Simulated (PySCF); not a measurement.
## Run report: C5H13PSi, NMR shielding calculation

The run: NMR shielding calculation of C5H13PSi, SMILES C[SiH]1CCPCC1. Method and program: GIAO B3LYP/IGLO-II NMR shielding, non-relativistic, gas phase (PySCF 2.14.0).

The geometry comes from this level: GFN2-xTB. Figures and captions count atoms from 1; the log counts them from 0 in places.

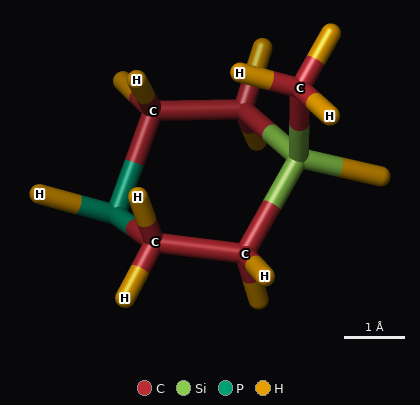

The input geometry (stick view, seen at a tilt).

The input
```
{"job": {"kind": "nmr", "xc": "B3LYP", "basis": "IGLO-II", "pop": true}, "charge": 0, "multiplicity": 1}
C     -2.317253     0.247397     0.253168
Si    -0.960138    -0.112852    -1.033405
C      0.254911     1.356740    -1.121318
C      1.205308     1.387869     0.073309
P      2.290535    -0.123519     0.095179
C      1.006954    -1.363665     0.622267
C      0.035405    -1.658218    -0.518326
H     -2.875977     1.140273    -0.011042
H     -3.024611    -0.574082     0.312182
H     -1.908518     0.399361     1.248430
H     -1.556895    -0.334628    -2.360704
H      0.847137     1.285666    -2.035591
H     -0.288328     2.302273    -1.175378
H      1.869414     2.256175     0.010928
H      0.649224     1.455771     1.013030
H      2.783299     0.101660     1.393473
H      1.541399    -2.273956     0.913700
H      0.473995    -0.989756     1.501442
H     -0.635607    -2.466047    -0.219885
H      0.604599    -2.025783    -1.374192
```

The first line tells a small driver script what to run in PySCF; the rest is the geometry in Å.

Launch command:
```bash
OMP_NUM_THREADS=1 python <driver script> task.json out
```

Log
```
coarse grid: 16744 points
cycle   1  E = -829.1772744565  dE =  4.337e-01  |g| = 6.353e-01  |ddm| = 3.349e+00
cycle   2  E = -829.1076311433  dE =  6.964e-02  |g| = 8.006e-01  |ddm| = 1.020e+00
cycle   3  E = -829.2696607512  dE = -1.620e-01  |g| = 9.756e-02  |ddm| = 6.572e-01
cycle   4  E = -829.2717817428  dE = -2.121e-03  |g| = 3.806e-02  |ddm| = 1.381e-01
cycle   5  E = -829.2721218314  dE = -3.401e-04  |g| = 9.155e-03  |ddm| = 3.614e-02
cycle   6  E = -829.2721417627  dE = -1.993e-05  |g| = 1.975e-03  |ddm| = 8.412e-03
cycle   7  E = -829.2721426841  dE = -9.214e-07  |g| = 4.441e-04  |ddm| = 2.278e-03
final grid: 149728 points
cycle   8  E = -829.2891020036  dE = -7.187e-05  |g| = 6.690e-03  |ddm| = 3.813e-02
cycle   9  E = -829.2890939246  dE =  8.079e-06  |g| = 8.670e-03  |ddm| = 1.064e-02
cycle  10  E = -829.2891124847  dE = -1.856e-05  |g| = 8.882e-04  |ddm| = 6.634e-03
cycle  11  E = -829.2891126799  dE = -1.952e-07  |g| = 2.701e-04  |ddm| = 1.244e-03
cycle  12  E = -829.2891126962  dE = -1.632e-08  |g| = 8.561e-05  |ddm| = 2.576e-04
cycle  13  E = -829.2891126980  dE = -1.768e-09  |g| = 1.367e-05  |ddm| = 7.520e-05
cycle  14  E = -829.2891126980  dE = -4.093e-11  |g| = 4.354e-06  |ddm| = 1.673e-05
```

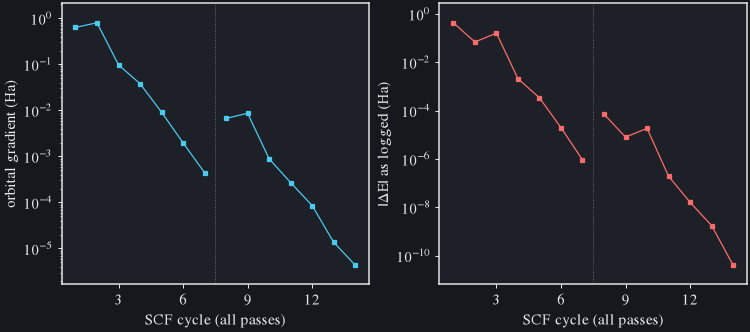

Convergence of the self-consistent field: orbital gradient and size of the energy change against the SCF cycle. The dotted line marks the change from a coarse to the final integration grid. The first 7 cycles use a coarse grid, the final grid takes over at cycle 8, and the field converges after 14 cycles in all.

```
converged SCF energy = -829.2891126980

GIAO shielding tensors (ppm)
atom      isotropic    diamagn.    paramagn.     s11        s22        s33       span
  0 C      191.066     245.362     -54.295    179.305    193.863    200.030     20.725
  1 Si     361.202     878.742    -517.540    332.404    367.396    383.808     51.405
  2 C      170.019     244.211     -74.192    159.128    171.632    179.296     20.168
  3 C      160.181     243.000     -82.819    151.156    162.192    167.195     16.039
  4 P      395.948     965.840    -569.892    378.610    380.432    428.802     50.192
  5 C      160.183     242.967     -82.784    151.100    162.217    167.233     16.133
  6 C      170.155     244.161     -74.006    159.264    171.888    179.314     20.049
  7 H       32.367      29.797       2.570     27.864     29.654     39.583     11.719
  8 H       32.363      29.789       2.574     27.881     29.584     39.623     11.742
  9 H       31.750      31.649       0.102     27.405     31.415     36.430      9.025
 10 H       27.651      29.828      -2.177     24.505     25.497     32.952      8.446
 11 H       31.218      30.563       0.654     27.559     29.434     36.660      9.102
 12 H       31.083      30.497       0.586     26.878     28.672     37.699     10.820
 13 H       30.287      30.115       0.172     24.976     28.497     37.389     12.413
 14 H       30.067      31.859      -1.793     26.570     29.351     34.279      7.708
 15 H       28.555      31.084      -2.529     24.650     26.377     34.637      9.986
 16 H       30.285      30.125       0.160     24.974     28.492     37.388     12.415
 17 H       30.064      31.877      -1.813     26.567     29.336     34.287      7.720
 18 H       31.078      30.512       0.567     26.856     28.682     37.697     10.841
 19 H       31.220      30.568       0.652     27.553     29.431     36.676      9.123
```

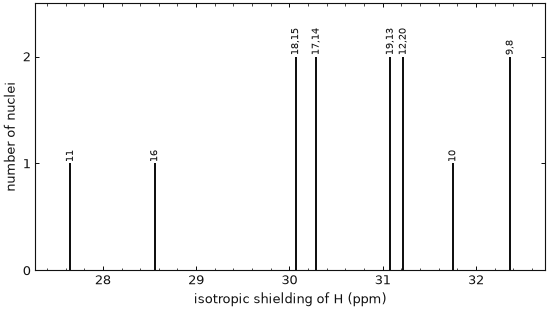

Isotropic shieldings of the hydrogen nuclei in this fixed geometry, labelled by atom number; shielding grows to the right, so chemical shift grows to the left. The least shielded is H11 (27.7 ppm), the most shielded H8 (32.4 ppm).

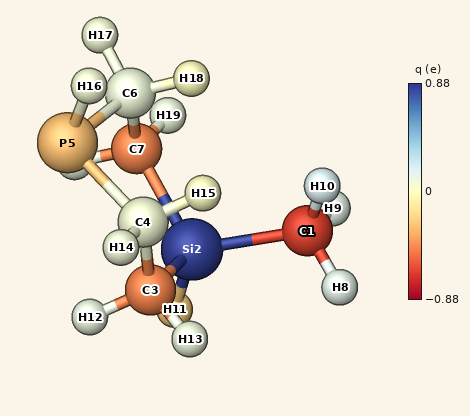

ESP-fitted charges, as the colour of each atom (ball-and-stick view, seen at a tilt; atoms are numbered from 1 in the order of the input). By element: C −0.64 to +0.09, Si +0.84, P −0.28 and H −0.23 to +0.17 e.

Results in brief

```json
{"quantity": "outcome", "value": "converged"}
{"quantity": "total energy", "value": "−829.289113 hartree"}
{"quantity": "HOMO", "value": "−6.55 eV"}
{"quantity": "LUMO", "value": "0.45 eV"}
{"quantity": "dipole moment", "value": "1.21 D"}
{"quantity": "isotropic shielding, C", "value": "160.2 to 191.1 ppm"}
{"quantity": "isotropic shielding, Si", "value": "361.2 ppm"}
{"quantity": "isotropic shielding, P", "value": "395.9 ppm"}
{"quantity": "isotropic shielding, H", "value": "27.7 to 32.4 ppm"}
{"quantity": "hardware", "value": "1 CPU thread, shared host"}
{"quantity": "wall time", "value": "62 s"}
{"quantity": "peak memory", "value": "1.1 GiB"}
```

Remarks

Settings noted for this run: B3LYP/IGLO-II.

Hardware: one thread of Intel Xeon Platinum 8488C. The machine was shared with other jobs.
